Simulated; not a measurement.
# Transmission over the surface Brillouin zone: Σ5(210) grain boundary in fcc Al with Mg (substitutional)

Electrons pass Σ5(210) grain boundary in fcc Al with Mg (substitutional) along the stacking direction (PBE). Each point is one wave vector in the plane, which is kept on the way through; one spin is counted, at the Fermi level. The mesh has 18 × 18 points. The cell repeats in the plane, so there is one such atom to every 18 Å².

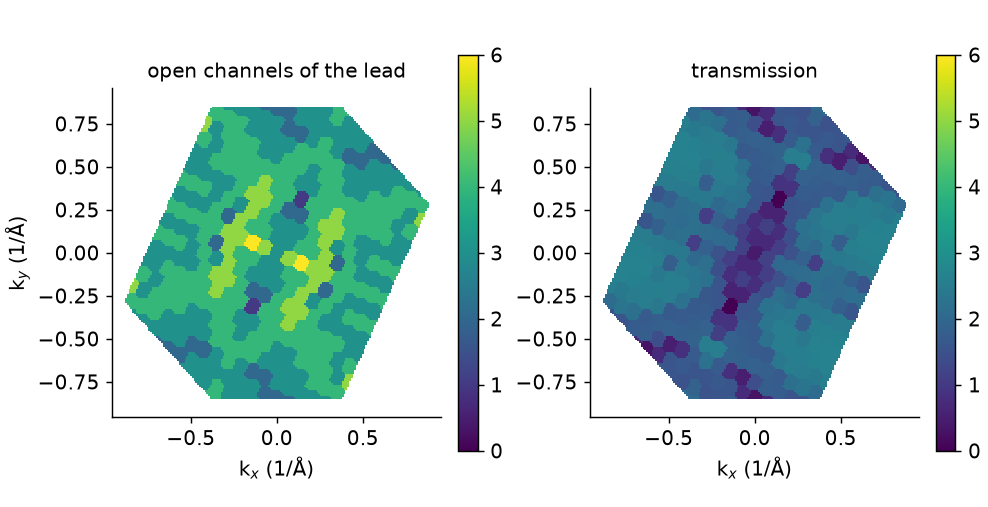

Averaged over the zone the lead offers 3.55 channels a cell and 1.9 pass, 53 %.

Unless a measurement is named, the values are calculated.

Cost of the run (SCF and transmission, PBE, MgAl46, 47 atoms, k-mesh 7×7×1, cutoff 420 eV): 8.4 min of wall time on 4 threads of Arm Neoverse V1, shared host.
